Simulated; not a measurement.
Molecular dynamics, with input and output: Si₁₇H₆Cl₂ (part 1 of 3)

Si₁₇H₆Cl₂ (slab, 25 atoms in the cell), computed with DFT LDA, scalar-relativistic, plane waves, PAW, PAW set soft_1, no spin polarisation.

The input holds or restrains some coordinates. It belongs to a series of runs on one base structure; here: dynamics from the start. Figures and captions count atoms from 1; the log counts them from 0 in places.

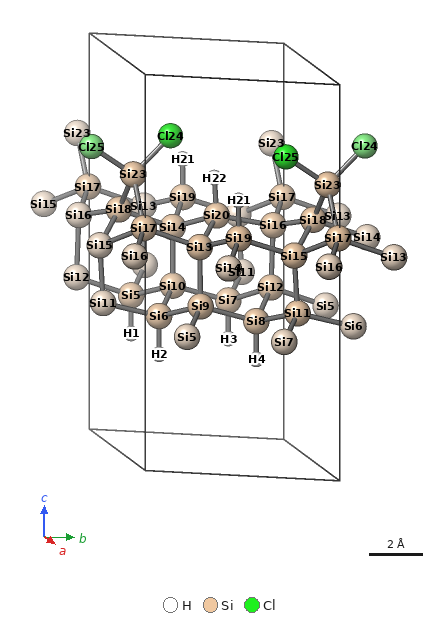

**Figure 1.** The structure as given in the input (ball-and-stick view of the cell of the calculation, with the vacuum cut short, seen slightly off an axis; neighbours outside the cell are drawn fainter; atoms are numbered from 1 in the order of the input). An atom can appear more than once, as a periodic image. Near neighbours in the periodic cell (some may lie outside the picture): H has 1 Si at 1.49 to 1.50 Å; Si has 1 H at 1.49 to 1.50 Å and 3 Si at 2.30 to 2.39 Å; Si has 4 Si at 2.28 to 2.44 Å; Si has 2 Cl at 2.06 to 2.07 Å and 2 Si at 2.44 Å; Cl has 1 Si at 2.06 to 2.07 Å.

Input:
```yaml
accuracy: low
crystal:
  lattice:
    - [7.67918, 0.0, 0.0]
    - [3.83959, 6.650365, 0.0]
    - [0.0, 0.0, 17.868765]
  atoms:
    - { symbol: H, position: [0.1666667, 0.1666667, 0.0559636] }
    - { symbol: H, position: [0.6666667, 0.1666667, 0.0559636] }
    - { symbol: H, position: [0.1666667, 0.6666667, 0.0559636] }
    - { symbol: H, position: [0.6666667, 0.6666667, 0.0559636] }
    - { symbol: Si, position: [0.1666667, 0.1666667, 0.1399089] }
    - { symbol: Si, position: [0.6666667, 0.1666667, 0.1399089] }
    - { symbol: Si, position: [0.1666667, 0.6666667, 0.1399089] }
    - { symbol: Si, position: [0.6666667, 0.6666667, 0.1399089] }
    - { symbol: Si, position: [-0.16687402, 0.33239086, 0.18015789] }
    - { symbol: Si, position: [0.33454223, 0.33234698, 0.1803296] }
    - { symbol: Si, position: [-0.16538484, 0.8308691, 0.17635714] }
    - { symbol: Si, position: [0.3307205, 0.8387158, 0.18747771] }
    - { symbol: Si, position: [-0.1742443, 0.32968008, 0.30979177] }
    - { symbol: Si, position: [0.34566745, 0.32934458, 0.31011701] }
    - { symbol: Si, position: [-0.15442622, 0.81036447, 0.30370316] }
    - { symbol: Si, position: [0.32441246, 0.8522931, 0.3238269] }
    - { symbol: Si, position: [-0.02662345, 0.00054541, 0.35769329] }
    - { symbol: Si, position: [0.52799906, -0.00022351, 0.35801837] }
    - { symbol: Si, position: [0.01172972, 0.47719745, 0.34895636] }
    - { symbol: Si, position: [0.49439571, 0.51235879, 0.3533761] }
    - { symbol: H, position: [0.01122546, 0.47607232, 0.43261601] }
    - { symbol: H, position: [0.50195646, 0.49837168, 0.43696459] }
    - { symbol: Si, position: [0.74607032, 0.01092408, 0.45504267] }
    - { symbol: Cl, position: [0.63368131, 0.23508889, 0.53503666] }
    - { symbol: Cl, position: [0.87371572, -0.24035637, 0.52222776] }
basis:
  ecutwfc: 420.0
kpoints:
  mp_grid: { grid: [2, 2, 1] }
hamiltonian:
  xc: lda
  pseudopotentials: { kind: paw, paw: { folder: soft_1 } }
scf:
  occupations: { method: fermi_dirac, width: 0.02 }
  lower_state_search: "off"
md:
  timestep: 0.5
  n_steps: 110
  ensemble: nvt_langevin
  temperature: 700.0
  initial_velocities: maxwell_boltzmann
  seed: 370856
  friction: 0.01
  constraints: [{ sites: [0, 1, 2, 3, 4, 5, 6, 7] }]
```

Launch command:
```bash
dft run input.yaml --threads 1 --pin off --max-ram 3072MiB --backend cpu --events-out ev --progress --plain --runs-dir out
```

The program's output:
```
Warning: md: disabling space-group detection — thermal motion breaks the input geometry's symmetry, so no spatial operation reduces the k-mesh or symmetrises the density; time reversal is kept, so that k and −k are solved as one point where they differ and the mesh holds both, and exact exchange and, on two spinor components, a DFT+U term hold to it where the run has them: on two components no moment then forms, and a state that bears one, which a typed moment (crystal.atoms[].spin; refused beside efield: under a hybrid functional) reaches, can lie lower, under hf by electronvolts; crystal.symmetry.detect: false (a key that needs symmetry detection or time reversal refuses this as the deck is read) with time_reversal: false beside it drops time reversal too
Warning: [file] the record states the generating functional pbe (its physics header spells it `PBE`), which answers neither for hamiltonian.xc's functional nor for the lda family's — results may be inconsistent (PPs are generated against a specific XC)
Warning: [file] the record states the generating functional pbe (its physics header spells it `PBE`), which answers neither for hamiltonian.xc's functional nor for the lda family's — results may be inconsistent (PPs are generated against a specific XC)
Warning: [file] the record states the generating functional pbe (its physics header spells it `PBE`), which answers neither for hamiltonian.xc's functional nor for the lda family's — results may be inconsistent (PPs are generated against a specific XC)
Engine: dft, aarch64-unknown-linux-gnu
Pseudopotentials: kind: paw
Pseudopotential: H, paw, valence charge 1, recommended cutoff 420 eV (normal), [file]
Pseudopotential: Si, paw, valence charge 4, recommended cutoff 420 eV (normal), [file]
Pseudopotential: Cl, paw, valence charge 7, recommended cutoff 420 eV (normal), [file]
Functional definition: SPW92
  exchange = slater_x
  correlation = pw_c
Crystal: 25 atoms, lattice volume = 912.546 Å³
Basis set: ecut = 420 eV, 17813 PW (Γ)
Bands: 69, of which v1, the nominal top of the filled ones, is band 44 counted from 1 (43 counted from 0)
Symmetry: 1 space group operations
k-points: 4
Non-local potential: H, projectors of the file, l = 0: 2, l = 1: 1
Non-local potential: Si, projectors of the file, l = 0: 2, l = 1: 2, l = 2: 1
Non-local potential: Cl, projectors of the file, l = 0: 2, l = 1: 2, l = 2: 1
PAW form: soft (Blöchl's): semilocal exchange-correlation on the pseudo side does not see the compensation charge
PAW frozen core: Si, regenerated for the run's functional, and the local potential with it (the file was generated under x = pbe(κ = 0.804, μ = 0.2195149727645171), c = pbe(β = 0.06672455060314922))
PAW frozen core: Cl, regenerated for the run's functional, and the local potential with it (the file was generated under x = pbe(κ = 0.804, μ = 0.2195149727645171), c = pbe(β = 0.06672455060314922))
PAW one-centre angular grid: H, 110 points (default); XC on 64 Gauss nodes
PAW one-centre angular grid: Si, 110 points (default); XC on 64 Gauss nodes
PAW one-centre angular grid: Cl, 110 points (default); XC on 64 Gauss nodes
Initial density: superposition of atomic densities (neutral atoms: chi_scale 0, normalization atom)
Initial wavefunctions: pseudopotential atomic-orbital guess
Functional: x = slater, c = lda
SCF iter   1: F=—  HF=-12532.491190 eV  |F-HF|=—  |Δ(HF+E_count)|=         —  Δρ=3.76e-2  dr2=1.32e1  ethr=3.10e-3  ⟨swp⟩=10.0  Hψ=1837  notcnv=0  defer=41
preconditioner: auto → Resta (q_TF=auto, 1.848 Å⁻¹)  ε∞=2.7  [insulator: Δε(μ)=1.305 eV  Ē_g=8.739 eV  σ=0.020 eV  W_gap=1.00  n_scr=94 (ndim 8)  ℏωp=11.4 eV  f_vac=0.424  D(μ)=0.00/eV (n_scr^D=0)  ε∞_Penn≈2.7  vacuum switching on, ρ_ref=5.5e-3 e/Å³]
SCF iter   2: F=—  HF=-12528.920300 eV  |F-HF|=—  |Δ(HF+E_count)|=    3.57e0  Δρ=1.81e-2  dr2=3.02e0  ethr=3.10e-3  ⟨swp⟩=3.0  Hψ=491  notcnv=0  defer=74
SCF iter   3: F=—  HF=-12527.975439 eV  |F-HF|=—  |Δ(HF+E_count)|=   9.45e-1  Δρ=2.45e-3  dr2=3.72e-1  ethr=3.10e-3  ⟨swp⟩=3.0  Hψ=374  notcnv=0  defer=74
SCF iter   4: F=—  HF=-12527.927073 eV  |F-HF|=—  |Δ(HF+E_count)|=   4.84e-2  Δρ=1.17e-3  dr2=3.32e-2  ethr=4.23e-4  ⟨swp⟩=4.2  Hψ=401  notcnv=0  defer=67
SCF iter   5: F=—  HF=-12527.927410 eV  |F-HF|=—  |Δ(HF+E_count)|=   3.38e-4  Δρ=4.51e-4  dr2=3.18e-3  ethr=3.77e-5  ⟨swp⟩=4.2  Hψ=410  notcnv=0  defer=67
SCF iter   6: F=—  HF=-12527.927959 eV  |F-HF|=—  |Δ(HF+E_count)|=   5.49e-4  Δρ=1.17e-4  dr2=3.15e-4  ethr=3.62e-6  ⟨swp⟩=2.0  Hψ=337  notcnv=0  defer=67
SCF iter   7: F=—  HF=-12527.928065 eV  |F-HF|=—  |Δ(HF+E_count)|=   1.06e-4  Δρ=4.86e-5  dr2=6.41e-5  ethr=3.58e-7  ⟨swp⟩=2.0  Hψ=363  notcnv=0  defer=67
SCF iter   8: F=—  HF=-12527.928068 eV  |F-HF|=—  |Δ(HF+E_count)|=   2.07e-6  Δρ=1.38e-5  dr2=4.00e-6  ethr=7.28e-8  ⟨swp⟩=2.0  Hψ=322  notcnv=0  defer=67
SCF iter   9: F=—  HF=-12527.928012 eV  |F-HF|=—  |Δ(HF+E_count)|=   5.57e-5  Δρ=4.84e-6  dr2=5.40e-7  ethr=4.54e-9  ⟨swp⟩=2.0  Hψ=425  notcnv=0  defer=67
SCF iter  10: F=—  HF=-12527.928012 eV  |F-HF|=—  |Δ(HF+E_count)|=   2.52e-8  Δρ=1.57e-6  dr2=4.35e-8  ethr=6.13e-10  ⟨swp⟩=2.0  Hψ=355  notcnv=0  defer=67
SCF iter  11: F=-12527.928012 eV  HF=-12527.928012 eV  |F-HF|=1.01e-9  |Δ(HF+E_count)|=   1.88e-8  Δρ=5.77e-7  dr2=5.33e-9  ethr=2.84e-11  ⟨swp⟩=5.0  Hψ=956  notcnv=0
SCF 1 converged in 11 iterations: F = -12527.928012 eV  dr2 = 5.33e-9
  greatest PAW one-centre occupation: 0.899 electrons in one spin orbital (limit 2), on the Cl atom at site 23 (counted from 0), in its partial waves of l = 0
md step     0: t =     0.00 fs  T =   700.0 K  F+E_penalty+E_count = -12527.92801186 eV  E_kin = 1.538194 eV  (11 SCF iters)
Initial density: handed on by an earlier stage of this run
Initial wavefunctions: those handed on with the density
iter 1 solved again at ethr=1.57e-6 eV; its pass at ethr=3.10e-3 eV (dr2=1.38e-3 eV) is discarded
SCF iter   1: F=—  HF=-12527.925882 eV  |F-HF|=—  |Δ(HF+E_count)|=         —  Δρ=4.29e-4  dr2=1.54e-3  ethr=1.57e-6  ⟨swp⟩=7.0  Hψ=1729  notcnv=0  defer=4
preconditioner: auto → Resta (q_TF=auto, 1.848 Å⁻¹)  ε∞=2.8  [insulator: Δε(μ)=0.826 eV  Ē_g=8.484 eV  σ=0.020 eV  W_gap=1.00  n_scr=94 (ndim 8)  ℏωp=11.4 eV  f_vac=0.455  D(μ)=0.00/eV (n_scr^D=0)  ε∞_Penn≈2.8  vacuum switching on, ρ_ref=5.2e-3 e/Å³]
SCF iter   2: F=—  HF=-12527.925534 eV  |F-HF|=—  |Δ(HF+E_count)|=   3.48e-4  Δρ=1.98e-4  dr2=2.26e-4  ethr=1.57e-6  ⟨swp⟩=3.8  Hψ=450  notcnv=0  defer=4
SCF iter   3: F=—  HF=-12527.925481 eV  |F-HF|=—  |Δ(HF+E_count)|=   5.34e-5  Δρ=4.85e-5  dr2=1.92e-5  ethr=2.57e-7  ⟨swp⟩=2.8  Hψ=437  notcnv=0  defer=3
SCF iter   4: F=—  HF=-12527.925417 eV  |F-HF|=—  |Δ(HF+E_count)|=   6.36e-5  Δρ=6.83e-6  dr2=5.82e-7  ethr=2.18e-8  ⟨swp⟩=2.0  Hψ=391  notcnv=0  defer=3
SCF iter   5: F=—  HF=-12527.925417 eV  |F-HF|=—  |Δ(HF+E_count)|=   4.25e-8  Δρ=2.03e-6  dr2=1.23e-7  ethr=6.61e-10  ⟨swp⟩=2.0  Hψ=425  notcnv=0  defer=3
SCF iter   6: F=—  HF=-12527.925417 eV  |F-HF|=—  |Δ(HF+E_count)|=   2.38e-9  Δρ=8.72e-7  dr2=3.70e-8  ethr=1.40e-10  ⟨swp⟩=3.0  Hψ=395  notcnv=0  defer=3
SCF iter   7: F=-12527.925417 eV  HF=-12527.925417 eV  |F-HF|=3.42e-10  |Δ(HF+E_count)|=   2.54e-9  Δρ=2.97e-7  dr2=1.30e-9  ethr=2.84e-11  ⟨swp⟩=5.0  Hψ=785  notcnv=0
SCF 2 converged in 7 iterations: F = -12527.925417 eV  dr2 = 1.30e-9
md step     1: t =     0.50 fs  T =   734.6 K  F+E_penalty+E_count = -12527.92541733 eV  E_kin = 1.614294 eV  (7 SCF iters)
[... from here on the SCF iterations and repeated set-up lines of each step are left out, up to the last step ...]
md step     2: t =     1.00 fs  T =   720.1 K  F+E_penalty+E_count = -12527.91793087 eV  E_kin = 1.582259 eV  (7 SCF iters)
md step     3: t =     1.50 fs  T =   731.5 K  F+E_penalty+E_count = -12527.90551227 eV  E_kin = 1.607338 eV  (6 SCF iters)
md step     4: t =     2.00 fs  T =   693.9 K  F+E_penalty+E_count = -12527.88819540 eV  E_kin = 1.524871 eV  (6 SCF iters)
md step     5: t =     2.50 fs  T =   712.2 K  F+E_penalty+E_count = -12527.86683500 eV  E_kin = 1.565010 eV  (4 SCF iters)
md step     6: t =     3.00 fs  T =   714.3 K  F+E_penalty+E_count = -12527.84346451 eV  E_kin = 1.569539 eV  (4 SCF iters)
md step     7: t =     3.50 fs  T =   712.2 K  F+E_penalty+E_count = -12527.81897273 eV  E_kin = 1.564930 eV  (4 SCF iters)
md step     8: t =     4.00 fs  T =   694.8 K  F+E_penalty+E_count = -12527.79314996 eV  E_kin = 1.526813 eV  (3 SCF iters)
md step     9: t =     4.50 fs  T =   679.5 K  F+E_penalty+E_count = -12527.76678930 eV  E_kin = 1.493158 eV  (4 SCF iters)
md step    10: t =     5.00 fs  T =   647.7 K  F+E_penalty+E_count = -12527.73942463 eV  E_kin = 1.423292 eV  (6 SCF iters)
md step    11: t =     5.50 fs  T =   630.8 K  F+E_penalty+E_count = -12527.71023080 eV  E_kin = 1.386217 eV  (4 SCF iters)
md step    12: t =     6.00 fs  T =   578.2 K  F+E_penalty+E_count = -12527.68024625 eV  E_kin = 1.270605 eV  (3 SCF iters)
md step    13: t =     6.50 fs  T =   555.6 K  F+E_penalty+E_count = -12527.64929000 eV  E_kin = 1.220828 eV  (3 SCF iters)
md step    14: t =     7.00 fs  T =   535.4 K  F+E_penalty+E_count = -12527.61654288 eV  E_kin = 1.176478 eV  (4 SCF iters)
md step    15: t =     7.50 fs  T =   521.3 K  F+E_penalty+E_count = -12527.58311280 eV  E_kin = 1.145412 eV  (4 SCF iters)
md step    16: t =     8.00 fs  T =   510.0 K  F+E_penalty+E_count = -12527.54889219 eV  E_kin = 1.120693 eV  (4 SCF iters)
md step    17: t =     8.50 fs  T =   497.6 K  F+E_penalty+E_count = -12527.51326330 eV  E_kin = 1.093400 eV  (3 SCF iters)
md step    18: t =     9.00 fs  T =   471.5 K  F+E_penalty+E_count = -12527.47641034 eV  E_kin = 1.036189 eV  (5 SCF iters)
md step    19: t =     9.50 fs  T =   443.5 K  F+E_penalty+E_count = -12527.43913342 eV  E_kin = 0.974610 eV  (3 SCF iters)
md step    20: t =    10.00 fs  T =   457.4 K  F+E_penalty+E_count = -12527.40034389 eV  E_kin = 1.005087 eV  (6 SCF iters)
md step    21: t =    10.50 fs  T =   440.4 K  F+E_penalty+E_count = -12527.35981659 eV  E_kin = 0.967686 eV  (4 SCF iters)
md step    22: t =    11.00 fs  T =   432.8 K  F+E_penalty+E_count = -12527.31894447 eV  E_kin = 0.951046 eV  (4 SCF iters)
md step    23: t =    11.50 fs  T =   427.5 K  F+E_penalty+E_count = -12527.27750547 eV  E_kin = 0.939317 eV  (3 SCF iters)
md step    24: t =    12.00 fs  T =   410.8 K  F+E_penalty+E_count = -12527.23503848 eV  E_kin = 0.902671 eV  (4 SCF iters)
md step    25: t =    12.50 fs  T =   390.0 K  F+E_penalty+E_count = -12527.19153675 eV  E_kin = 0.857012 eV  (4 SCF iters)
md step    26: t =    13.00 fs  T =   388.5 K  F+E_penalty+E_count = -12527.14802286 eV  E_kin = 0.853597 eV  (4 SCF iters)
md step    27: t =    13.50 fs  T =   384.1 K  F+E_penalty+E_count = -12527.10624939 eV  E_kin = 0.844105 eV  (4 SCF iters)
md step    28: t =    14.00 fs  T =   361.7 K  F+E_penalty+E_count = -12527.06669750 eV  E_kin = 0.794847 eV  (4 SCF iters)
md step    29: t =    14.50 fs  T =   325.7 K  F+E_penalty+E_count = -12527.03153943 eV  E_kin = 0.715651 eV  (4 SCF iters)
md step    30: t =    15.00 fs  T =   314.8 K  F+E_penalty+E_count = -12527.00098271 eV  E_kin = 0.691656 eV  (6 SCF iters)
md step    31: t =    15.50 fs  T =   291.2 K  F+E_penalty+E_count = -12526.97298458 eV  E_kin = 0.639989 eV  (4 SCF iters)
md step    32: t =    16.00 fs  T =   263.3 K  F+E_penalty+E_count = -12526.94788225 eV  E_kin = 0.578577 eV  (4 SCF iters)
md step    33: t =    16.50 fs  T =   273.8 K  F+E_penalty+E_count = -12526.92472944 eV  E_kin = 0.601743 eV  (4 SCF iters)
md step    34: t =    17.00 fs  T =   275.8 K  F+E_penalty+E_count = -12526.90342231 eV  E_kin = 0.606089 eV  (4 SCF iters)
md step    35: t =    17.50 fs  T =   282.8 K  F+E_penalty+E_count = -12526.88355977 eV  E_kin = 0.621397 eV  (4 SCF iters)
md step    36: t =    18.00 fs  T =   307.9 K  F+E_penalty+E_count = -12526.86361387 eV  E_kin = 0.676515 eV  (4 SCF iters)
md step    37: t =    18.50 fs  T =   298.2 K  F+E_penalty+E_count = -12526.84337124 eV  E_kin = 0.655377 eV  (4 SCF iters)
md step    38: t =    19.00 fs  T =   281.0 K  F+E_penalty+E_count = -12526.82330786 eV  E_kin = 0.617434 eV  (4 SCF iters)
md step    39: t =    19.50 fs  T =   286.6 K  F+E_penalty+E_count = -12526.80370474 eV  E_kin = 0.629815 eV  (4 SCF iters)
md step    40: t =    20.00 fs  T =   276.4 K  F+E_penalty+E_count = -12526.78571312 eV  E_kin = 0.607450 eV  (6 SCF iters)
md step    41: t =    20.50 fs  T =   282.9 K  F+E_penalty+E_count = -12526.76933159 eV  E_kin = 0.621699 eV  (4 SCF iters)
md step    42: t =    21.00 fs  T =   256.1 K  F+E_penalty+E_count = -12526.75281973 eV  E_kin = 0.562733 eV  (3 SCF iters)
md step    43: t =    21.50 fs  T =   245.9 K  F+E_penalty+E_count = -12526.73627325 eV  E_kin = 0.540427 eV  (4 SCF iters)
md step    44: t =    22.00 fs  T =   240.6 K  F+E_penalty+E_count = -12526.72177910 eV  E_kin = 0.528634 eV  (4 SCF iters)
md step    45: t =    22.50 fs  T =   238.1 K  F+E_penalty+E_count = -12526.71053203 eV  E_kin = 0.523178 eV  (4 SCF iters)
md step    46: t =    23.00 fs  T =   249.1 K  F+E_penalty+E_count = -12526.70202443 eV  E_kin = 0.547400 eV  (4 SCF iters)
md step    47: t =    23.50 fs  T =   245.5 K  F+E_penalty+E_count = -12526.69662335 eV  E_kin = 0.539515 eV  (4 SCF iters)
md step    48: t =    24.00 fs  T =   259.5 K  F+E_penalty+E_count = -12526.69442891 eV  E_kin = 0.570276 eV  (4 SCF iters)
md step    49: t =    24.50 fs  T =   248.1 K  F+E_penalty+E_count = -12526.69568180 eV  E_kin = 0.545070 eV  (4 SCF iters)
md step    50: t =    25.00 fs  T =   259.5 K  F+E_penalty+E_count = -12526.70012526 eV  E_kin = 0.570298 eV  (6 SCF iters)
md step    51: t =    25.50 fs  T =   284.0 K  F+E_penalty+E_count = -12526.70885385 eV  E_kin = 0.624024 eV  (4 SCF iters)
md step    52: t =    26.00 fs  T =   290.3 K  F+E_penalty+E_count = -12526.72396258 eV  E_kin = 0.637998 eV  (4 SCF iters)
md step    53: t =    26.50 fs  T =   310.7 K  F+E_penalty+E_count = -12526.74476141 eV  E_kin = 0.682843 eV  (4 SCF iters)
md step    54: t =    27.00 fs  T =   309.8 K  F+E_penalty+E_count = -12526.77034710 eV  E_kin = 0.680671 eV  (4 SCF iters)
md step    55: t =    27.50 fs  T =   326.1 K  F+E_penalty+E_count = -12526.79969398 eV  E_kin = 0.716496 eV  (4 SCF iters)
md step    56: t =    28.00 fs  T =   313.0 K  F+E_penalty+E_count = -12526.83021664 eV  E_kin = 0.687834 eV  (4 SCF iters)
md step    57: t =    28.50 fs  T =   306.5 K  F+E_penalty+E_count = -12526.85890361 eV  E_kin = 0.673596 eV  (4 SCF iters)
md step    58: t =    29.00 fs  T =   315.2 K  F+E_penalty+E_count = -12526.88314810 eV  E_kin = 0.692593 eV  (4 SCF iters)
md step    59: t =    29.50 fs  T =   322.3 K  F+E_penalty+E_count = -12526.90256499 eV  E_kin = 0.708212 eV  (4 SCF iters)
md step    60: t =    30.00 fs  T =   326.2 K  F+E_penalty+E_count = -12526.91771877 eV  E_kin = 0.716831 eV  (6 SCF iters)
md step    61: t =    30.50 fs  T =   341.4 K  F+E_penalty+E_count = -12526.92987926 eV  E_kin = 0.750125 eV  (4 SCF iters)
md step    62: t =    31.00 fs  T =   335.4 K  F+E_penalty+E_count = -12526.94206884 eV  E_kin = 0.737102 eV  (4 SCF iters)
md step    63: t =    31.50 fs  T =   369.2 K  F+E_penalty+E_count = -12526.95709582 eV  E_kin = 0.811373 eV  (4 SCF iters)
md step    64: t =    32.00 fs  T =   375.0 K  F+E_penalty+E_count = -12526.97443417 eV  E_kin = 0.823951 eV  (4 SCF iters)
md step    65: t =    32.50 fs  T =   354.5 K  F+E_penalty+E_count = -12526.99365578 eV  E_kin = 0.779031 eV  (4 SCF iters)
md step    66: t =    33.00 fs  T =   343.4 K  F+E_penalty+E_count = -12527.01407255 eV  E_kin = 0.754676 eV  (3 SCF iters)
md step    67: t =    33.50 fs  T =   349.1 K  F+E_penalty+E_count = -12527.03536746 eV  E_kin = 0.767067 eV  (4 SCF iters)
md step    68: t =    34.00 fs  T =   375.0 K  F+E_penalty+E_count = -12527.05659486 eV  E_kin = 0.824090 eV  (4 SCF iters)
md step    69: t =    34.50 fs  T =   417.5 K  F+E_penalty+E_count = -12527.07767585 eV  E_kin = 0.917399 eV  (4 SCF iters)
md step    70: t =    35.00 fs  T =   430.1 K  F+E_penalty+E_count = -12527.10047099 eV  E_kin = 0.945036 eV  (6 SCF iters)
md step    71: t =    35.50 fs  T =   455.1 K  F+E_penalty+E_count = -12527.12486952 eV  E_kin = 0.999972 eV  (4 SCF iters)
automatic band count: iteration 1 solves 55 bands in place of 69: the levels show a gap, and the empty bands left out lie too high to hold charge; the band table lists the bands solved (type scf.n_extra_bands for more)
preconditioner: auto → Resta (q_TF=auto, 1.848 Å⁻¹)  ε∞=3.4  [insulator: Δε(μ)=0.633 eV  Ē_g=7.328 eV  σ=0.020 eV  W_gap=1.00  n_scr=94 (ndim 8)  ℏωp=11.4 eV  f_vac=0.457  D(μ)=0.00/eV (n_scr^D=0)  ε∞_Penn≈3.4  vacuum switching on,
[...]
SCF iter   2: F=—  HF=-12527.207413 eV  |F-HF|=—  |Δ(HF+E_count)|=   3.71e-4  Δρ=2.13e-4  dr2=2.76e-4  ethr=1.35e-6  ⟨swp⟩=3.5  Hψ=429  notcnv=0
SCF iter   3: F=—  HF=-12527.207351 eV  |F-HF|=—  |Δ(HF+E_count)|=   6.16e-5  Δρ=4.18e-5  dr2=3.03e-5  ethr=3.14e-7  ⟨swp⟩=2.2  Hψ=393  notcnv=0
SCF iter   4: F=—  HF=-12527.207337 eV  |F-HF|=—  |Δ(HF+E_count)|=   1.43e-5  Δρ=1.14e-5  dr2=5.13e-6  ethr=3.45e-8  ⟨swp⟩=2.2  Hψ=449  notcnv=0
SCF iter   5: F=—  HF=-12527.207282 eV  |F-HF|=—  |Δ(HF+E_count)|=   5.45e-5  Δρ=4.19e-6  dr2=2.75e-7  ethr=5.83e-9  ⟨swp⟩=1.2  Hψ=277  notcnv=0
SCF iter   6: F=—  HF=-12527.207282 eV  |F-HF|=—  |Δ(HF+E_count)|=   2.48e-8  Δρ=1.34e-6  dr2=3.19e-8  ethr=3.12e-10  ⟨swp⟩=3.0  Hψ=467  notcnv=0
SCF iter   7: F=-12527.207282 eV  HF=-12527.207282 eV  |F-HF|=1.07e-10  |Δ(HF+E_count)|=   3.74e-9  Δρ=4.54e-7  dr2=3.32e-9  ethr=2.84e-11  ⟨swp⟩=5.0  Hψ=873  notcnv=0
SCF 111 converged in 7 iterations: F = -12527.207282 eV  dr2 = 3.32e-9
md step   110: t =    55.00 fs  T =   565.9 K  F+E_penalty+E_count = -12527.20728235 eV  E_kin = 1.243504 eV  (7 SCF iters)
```

Time and hardware: the LDA dynamics run behind this (25 atoms in its input) needed 14 min (wall time) on one thread of Arm Neoverse V1, with a peak memory of 0.92 GiB. The host was shared, so the time is rough. The program was a development build.
